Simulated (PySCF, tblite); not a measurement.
# C4H9AsOS: geometry, infrared bands and NMR shifts

Aim: predict the infrared bands and NMR shifts of C4H9AsOS (`C=C(C[AsH2])[S@@](C)=O`).

Computed with tblite 0.8.0 and PySCF 2.14.0, with density-fitted response routines of our own, on a single molecule in the gas phase. Atoms are numbered from 0 throughout.

## 1. Starting geometry

16 atoms, charge 0, multiplicity 1; geometry from: force field or distance geometry start.

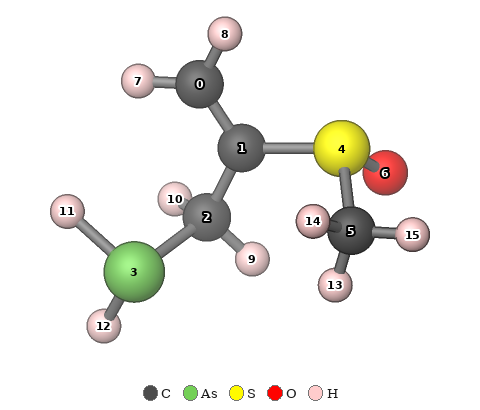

As it starts; carbon dark grey, arsenic green, sulfur yellow, oxygen red, hydrogen pink, atoms numbered.

## 2. Geometry optimisation with GFN2-xTB

Job settings and geometry (Å):

```
{"job": {"kind": "relax", "xc": "GFN2-xTB", "basis": "xTB"}, "charge": 0, "multiplicity": 1}
C     -0.219100     1.623600     1.225700
C      0.068100     0.845300     0.176800
C     -1.007400     0.208100    -0.635900
As    -1.896800    -1.229900     0.363500
S      1.786700     0.570700    -0.222200
C      2.013600    -1.213800    -0.152300
O      1.875700     0.914800    -1.715400
H     -1.254400     1.827100     1.501900
H      0.563400     2.082900     1.818500
H     -0.598200    -0.224900    -1.563700
H     -1.770500     0.975000    -0.932100
H     -2.758800    -0.236800     1.210100
H     -3.015200    -1.395800    -0.703500
H      1.343400    -1.718800    -0.869500
H      1.795300    -1.559600     0.880200
H      3.066600    -1.459200    -0.393300
```

Run with:

```sh
$ OMP_NUM_THREADS=1 python probes_run.py task.json out
```

One launch serves the whole session: the jobs run in the order shown.

Output:

```text
step      E/eV     max force
  0    -619.13001    3.534
  1    -619.35288    0.968
  2    -619.38713    0.435
  3    -619.40195    0.369
  4    -619.41050    0.292
  5    -619.42045    0.338
  6    -619.42746    0.266
  7    -619.43418    0.194
  8    -619.43911    0.149
  9    -619.44297    0.186
 10    -619.44696    0.183
 11    -619.45139    0.181
 12    -619.45570    0.185
 13    -619.45989    0.174
 14    -619.46454    0.191
 15    -619.46967    0.184
 16    -619.47467    0.199
 17    -619.47911    0.155
 18    -619.48299    0.181
 19    -619.48652    0.179
 20    -619.48961    0.142
 21    -619.49226    0.134
 22    -619.49499    0.150
 23    -619.49822    0.171
 24    -619.50143    0.148
 25    -619.50390    0.139
 26    -619.50577    0.124
 27    -619.50763    0.125
 28    -619.50977    0.122
 29    -619.51207    0.142
 30    -619.51443    0.169
 31    -619.51704    0.174
 32    -619.51989    0.147
 33    -619.52244    0.114
 34    -619.52444    0.129
 35    -619.52637    0.161
 36    -619.52900    0.179
 37    -619.53236    0.158
 38    -619.53551    0.103
 39    -619.53759    0.097
 40    -619.53900    0.099
 41    -619.54046    0.113
 42    -619.54184    0.084
 43    -619.54276    0.064
 44    -619.54336    0.066
 45    -619.54405    0.095
 46    -619.54523    0.122
 47    -619.54788    0.163
 48    -619.54961    0.156
 49    -619.55113    0.107
 50    -619.55232    0.078
 51    -619.55345    0.082
 52    -619.55448    0.081
 53    -619.55551    0.084
 54    -619.55663    0.086
 55    -619.55779    0.088
 56    -619.55889    0.087
 57    -619.55996    0.097
 58    -619.56117    0.092
 59    -619.56245    0.088
 60    -619.56389    0.090
 61    -619.56547    0.094
 62    -619.56744    0.128
 63    -619.56903    0.298
 64    -619.57325    0.215
 65    -619.57753    0.212
 66    -619.58648    0.217
 67    -619.59238    0.184
 68    -619.59388    0.396
 69    -619.59579    0.292
 70    -619.60530    0.159
 71    -619.61153    0.235
 72    -619.62128    0.299
 73    -619.63172    0.368
 74    -619.64134    0.440
 75    -619.63305    0.703
 76    -619.65785    0.218
 77    -619.66373    0.239
 78    -619.67382    0.204
 79    -619.67953    0.149
 80    -619.68301    0.173
 81    -619.68571    0.172
 82    -619.68776    0.103
 83    -619.68930    0.095
 84    -619.69035    0.079
 85    -619.69146    0.078
 86    -619.69283    0.098
 87    -619.69405    0.097
 88    -619.69509    0.065
 89    -619.69582    0.079
 90    -619.69638    0.049
 91    -619.69693    0.051
 92    -619.69749    0.058
 93    -619.69800    0.063
 94    -619.69853    0.062
 95    -619.69928    0.062
 96    -619.70058    0.079
 97    -619.70262    0.115
 98    -619.70506    0.115
 99    -619.70704    0.089
100    -619.70831    0.102
101    -619.70942    0.075
102    -619.71062    0.081
103    -619.71165    0.086
104    -619.71241    0.074
105    -619.71311    0.077
106    -619.71413    0.072
107    -619.71654    0.096
108    -619.71875    0.114
109    -619.72060    0.092
110    -619.72177    0.083
111    -619.72242    0.101
112    -619.72308    0.084
113    -619.72375    0.058
114    -619.72462    0.043
115    -619.72489    0.050
116    -619.72539    0.045
117    -619.72577    0.043
118    -619.72622    0.050
119    -619.72658    0.053
120    -619.72678    0.031
121    -619.72689    0.032
122    -619.72702    0.031
123    -619.72720    0.028
124    -619.72741    0.031
125    -619.72765    0.031
126    -619.72788    0.031
127    -619.72804    0.032
128    -619.72816    0.030
129    -619.72827    0.028
130    -619.72844    0.031
131    -619.72875    0.048
132    -619.72923    0.059
133    -619.72981    0.049
134    -619.73038    0.043
135    -619.73079    0.062
136    -619.73114    0.046
137    -619.73148    0.040
138    -619.73203    0.041
139    -619.73226    0.048
140    -619.73260    0.055
141    -619.73285    0.047
142    -619.73309    0.037
143    -619.73327    0.029
144    -619.73342    0.029
145    -619.73358    0.027
146    -619.73373    0.027
147    -619.73382    0.024
148    -619.73387    0.016
149    -619.73390    0.010
```

Step by step: (not every step is listed)

```tsv
step	energy from step 0 (eV)	largest force (eV/Å)
0	0.0000	3.5342
1	-0.2229	0.9681
2	-0.2571	0.4355
3	-0.2719	0.3686
4	-0.2805	0.2917
5	-0.2904	0.3379
6	-0.2975	0.2664
7	-0.3042	0.1935
8	-0.3091	0.1487
21	-0.3623	0.1337
34	-0.3944	0.1289
47	-0.4179	0.1626
60	-0.4339	0.0896
73	-0.5017	0.3677
86	-0.5628	0.0976
99	-0.5770	0.0885
112	-0.5931	0.0844
125	-0.5976	0.0312
138	-0.6020	0.0415
144	-0.6034	0.0291
145	-0.6036	0.0271
146	-0.6037	0.0273
147	-0.6038	0.0241
148	-0.6039	0.0164
149	-0.6039	0.0101
```

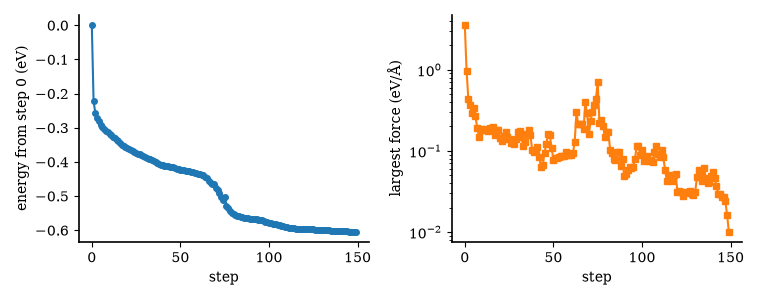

Energy and force, step by step.

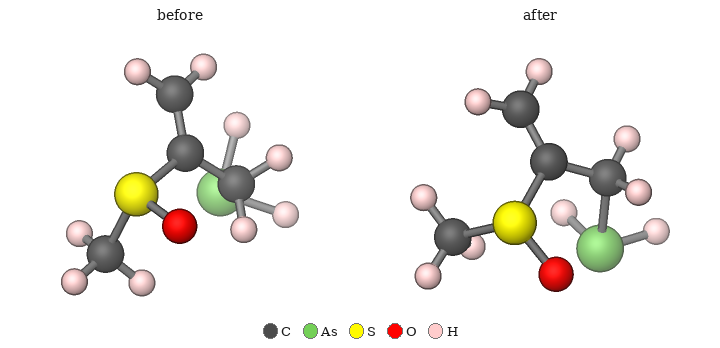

The geometry before (left) and after (right).

Close pairs (by a distance rule), those that changed most:

```tsv
bond	before (Å)	after (Å)	change (Å)
S4–O6	1.535	1.468	-0.067
C1–S4	1.786	1.834	+0.048
S4–C5	1.800	1.847	+0.047
As3–H11	1.564	1.517	-0.046
As3–H12	1.555	1.508	-0.046
C2–As3	1.964	2.002	+0.038
C2–H10	1.122	1.092	-0.030
C5–H14	1.111	1.084	-0.027
```

The end geometry stands in the next job.

## 3. Harmonic vibrations with GFN2-xTB

Job settings and geometry (Å):

```
{"job": {"kind": "ir", "xc": "GFN2-xTB", "basis": "xTB"}, "charge": 0, "multiplicity": 1}
C      0.097895     1.563348     1.203259
C     -0.003493     0.922901     0.051483
C     -1.236146     0.633242    -0.702855
As    -1.464795    -1.332557    -1.004122
S      1.525900     0.343232    -0.777911
C      1.866142    -1.000676     0.442226
O      1.058737    -0.345327    -1.987639
H     -0.768194     1.936896     1.726221
H      1.052120     1.738981     1.671014
H     -1.158919     1.075153    -1.700773
H     -2.106383     1.049401    -0.190757
H     -1.723550    -1.606038     0.465911
H     -2.956475    -1.206271    -1.186963
H      0.999115    -1.654336     0.498826
H      2.086191    -0.553740     1.404697
H      2.724256    -1.555264     0.075972
```

Output:

```text
mode    cm-1     km/mol
  1      62.5      7.06
  2      84.9      0.55
  3     118.1      0.82
  4     130.0      2.77
  5     155.5      5.01
  6     199.6      3.25
  7     254.8     12.38
  8     315.3      6.68
  9     325.7      4.52
 10     397.5      7.06
 11     456.8     52.39
 12     569.5     16.62
 13     591.7     18.30
 14     662.7     34.84
 15     671.6      9.39
 16     694.5      4.43
 17     761.6     63.76
 18     861.8     62.62
 19     878.6     31.68
 20     886.9     15.02
 21     889.9     42.24
 22     954.6     11.01
 23    1017.2    133.58
 24    1077.6      1.78
 25    1108.1    263.20
 26    1156.6     33.42
 27    1183.6     33.90
 28    1277.0      8.91
 29    1397.2      1.65
 30    1420.8      0.01
 31    1421.8      4.96
 32    1441.7      4.62
 33    1695.8     26.06
 34    1835.8    820.47
 35    1890.9    766.09
 36    2929.4     23.10
 37    2947.0     30.16
 38    3015.3      4.82
 39    3055.4      3.79
 40    3071.3      7.11
 41    3084.5     16.87
 42    3113.8     29.64
```

Which atoms move in the most intense modes:

```tsv
cm⁻¹	km/mol	atoms
457	52.4	C1 40 %, C2 18 %, C0 11 %
762	63.8	H12 68 %
862	62.6	H11 30 %, C2 22 %, H9 14 %, H10 14 %
890	42.2	H15 31 %, H13 27 %, C5 12 %, H7 10 %
1017	133.6	H11 50 %, H12 48 %
1108	263.2	O6 63 %, S4 33 %
1836	820.5	H11 96 %
1891	766.1	H12 96 %
```

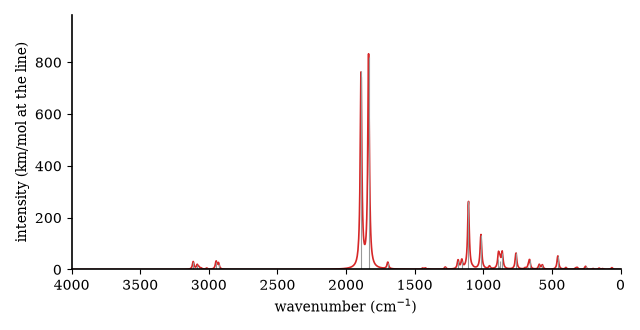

The infrared spectrum from these modes, unscaled. Lines are broadened to a width of 14 cm⁻¹ (Lorentzian).

## 4. Nuclear shieldings: PBE0/pcSseg-1

The job, as its differences from that of step 3:

```diff
@@ -1,2 +1,2 @@
-{"job": {"kind": "ir", "xc": "GFN2-xTB", "basis": "xTB"}, "charge": 0, "multiplicity": 1}
+{"job": {"kind": "nmr", "xc": "PBE0", "basis": "pcSseg-1"}, "charge": 0, "multiplicity": 1}
 C      0.097895     1.563348     1.203259
```

With the program's defaults for keys left out, this is: GIAO PBE0/pcSseg-1 NMR shielding, non-relativistic, gas phase.

Output:

```text
coarse grid: 61800 points
cycle   1  E = -2865.8996543678  dE =  2.146e-01  |g| = 1.118e+00  |ddm| = 3.887e+00
cycle   2  E = -2865.1475470207  dE =  7.521e-01  |g| = 2.146e+00  |ddm| = 4.154e+00
cycle   3  E = -2866.0377850902  dE = -8.902e-01  |g| = 4.342e-01  |ddm| = 3.741e+00
cycle   4  E = -2866.0716437226  dE = -3.386e-02  |g| = 1.184e-01  |ddm| = 5.607e-01
cycle   5  E = -2866.0742050254  dE = -2.561e-03  |g| = 3.272e-02  |ddm| = 1.642e-01
cycle   6  E = -2866.0744892561  dE = -2.842e-04  |g| = 8.529e-03  |ddm| = 4.773e-02
cycle   7  E = -2866.0745032348  dE = -1.398e-05  |g| = 3.352e-03  |ddm| = 1.119e-02
cycle   8  E = -2866.0745060707  dE = -2.836e-06  |g| = 1.076e-03  |ddm| = 4.670e-03
final grid: 129208 points
cycle   9  E = -2866.0746036827  dE =  4.606e-07  |g| = 1.803e-03  |ddm| = 3.367e-03
cycle  10  E = -2866.0746017530  dE =  1.930e-06  |g| = 3.287e-03  |ddm| = 4.623e-03
cycle  11  E = -2866.0746044797  dE = -2.727e-06  |g| = 2.018e-04  |ddm| = 3.000e-03
cycle  12  E = -2866.0746044869  dE = -7.142e-09  |g| = 3.223e-05  |ddm| = 2.217e-04
cycle  13  E = -2866.0746044870  dE = -1.974e-10  |g| = 1.118e-05  |ddm| = 4.889e-05
converged SCF energy = -2866.0746044870

GIAO shielding tensors (ppm)
atom      isotropic    diamagn.    paramagn.     s11        s22        s33       span
  0 C       72.850     253.197    -180.347    -34.393     90.282    162.660    197.053
  1 C       11.871     266.651    -254.780    -91.255     11.625    115.244    206.500
  2 C      162.582     244.889     -82.307    145.038    166.474    176.236     31.198
  3 As    1689.118    2874.603   -1185.485   1510.798   1589.584   1966.972    456.174
  4 S      176.951    1053.160    -876.209     23.655     93.268    413.931    390.276
  5 C      133.808     254.384    -120.576     94.573    128.993    177.858     83.285
  6 O      284.938     399.247    -114.309     58.834    310.658    485.321    426.487
  7 H       25.929      31.246      -5.317     22.660     24.453     30.674      8.014
  8 H       26.725      31.267      -4.542     23.366     25.190     31.619      8.253
  9 H       29.139      29.398      -0.259     25.139     26.255     36.024     10.885
 10 H       28.382      30.920      -2.539     22.339     27.516     35.289     12.950
 11 H       28.496      29.829      -1.334     21.852     25.301     38.334     16.482
 12 H       28.065      29.120      -1.056     20.597     23.546     40.051     19.454
 13 H       28.439      31.662      -3.223     23.806     30.310     31.201      7.394
 14 H       30.014      31.478      -1.464     26.651     28.190     35.201      8.550
 15 H       29.055      29.106      -0.051     26.200     26.484     34.480      8.280
```

Run time: 34 s. Hardware: 1 thread of Arm Neoverse V1, shared host; peak memory 0.81 GiB.

The references, computed at this level on geometries of the same kind, shield at (ppm): 1H TMS 31.72, 13C TMS 186.9, 17O H2O 336.1, 33S CS2 504, 75As AsH3 1989. Their shielding less the atom's gives the shift. The references are single molecules in the gas phase, so shifts against H2O, NH3, PH3, H3PO4 or CFCl3 are not on the usual liquid scales and can be off by tens of ppm. Shifts against hydride references such as AlH4− lie on their own scale. Atoms listed in one row are averaged.

```tsv
atoms	environment	σ (ppm)	δ (ppm)
C1	fully substituted alkene carbon	11.9	175.1
C0	terminal =CH2 carbon	72.8	114.1
C5	methyl carbon bonded to S	133.8	53.1
C2	allylic sp3 CH2 bonded to As	162.6	24.3
H7	hydrogen on a terminal =CH2 carbon	25.93	5.79
H8	hydrogen on a terminal =CH2 carbon	26.72	4.99
H11, H12	hydrogen on an arsenic bonded to C	28.28	3.44
H10	hydrogen on an allylic sp3 CH2 bonded to As	28.38	3.34
H9	hydrogen on an allylic sp3 CH2 bonded to As	29.14	2.58
H13, H14, H15	hydrogen on a methyl carbon bonded to S	29.17	2.55
As3	arsenic bonded to C, 2 H	1689	300
S4	sulfoxide sulfur	177	327
O6	S=O oxygen	284.9	51.1
```

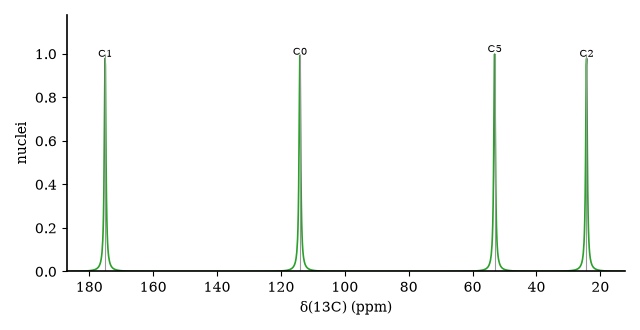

13C lines at the computed shifts, without couplings. Lines are broadened to a width of 0.60 ppm (Lorentzian).

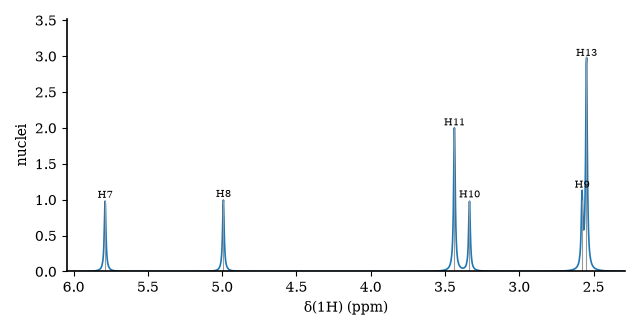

1H lines at the computed shifts, without couplings. Lines are broadened to a width of 0.01 ppm (Lorentzian).

Charges from the same density, by scheme (e):

```tsv
atoms	Mulliken	IAO	Hirshfeld	ESP fit
C0	-0.01	-0.34	-0.11	-0.58
C1	-0.53	-0.14	-0.02	0.08
C2	-0.21	-0.44	-0.12	-0.12
As3	0.00	0.25	0.15	-0.08
S4	0.67	1.09	0.34	0.29
C5	-0.38	-0.56	-0.13	-0.52
O6	-0.61	-0.90	-0.34	-0.41
```

Hirshfeld charges:

C0 -0.11; C1 -0.02; C2 -0.12; As3 0.15; S4 0.34; C5 -0.13; O6 -0.34; H7 0.05; H8 0.05; H9 0.04; H10 0.05; H11 -0.05; H12 -0.04; H13 0.04; H14 0.05; H15 0.05

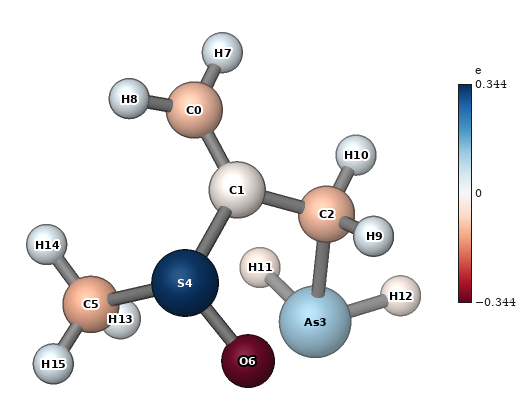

Hirshfeld charges, as colours on the atoms.

Mayer bond orders: C0–C1 1.91, C1–C2 1.03, C2–As3 0.96, C1–S4 0.85, S4–C5 0.89, S4–O6 1.51.

## 5. Outcome

| quantity | value |
| --- | --- |
| strongest single infrared mode (GFN2-xTB) | 1836 cm⁻¹, 820 km/mol |
| zero-point energy (GFN2-xTB) | 71.6 kcal/mol |
| 13C shifts against TMS (PBE0/pcSseg-1) | 175.1, 114.1, 53.1, 24.3 ppm |
| 1H shifts against TMS (PBE0/pcSseg-1, means over atoms taken as alike) | 5.79, 4.99, 3.44, 3.34, 2.58, 2.55 ppm |
| 75As shifts against AsH3 (PBE0/pcSseg-1) | 300 ppm |
| 33S shifts against CS2 (PBE0/pcSseg-1) | 327 ppm |
| 17O shifts against H2O (PBE0/pcSseg-1) | 51.1 ppm |

Over 149 steps the energy fell by 0.604 eV; of the close pairs, S4–O6 changed most, 1.535 to 1.468 Å. No mode is imaginary among the 42: a minimum at this level. The strongest single mode, at 1836 cm⁻¹, moves mainly H11. GFN2-xTB is a fitted tight-binding method: band positions and strengths are rough. Its intensities can rank the bands wrongly. At PBE0/pcSseg-1: The widest tensor belongs to As3: span 456 ppm, with a paramagnetic part of -1185 ppm. Spin-orbit coupling is left out, which matters for shieldings and couplings at and beside the heavy atoms.
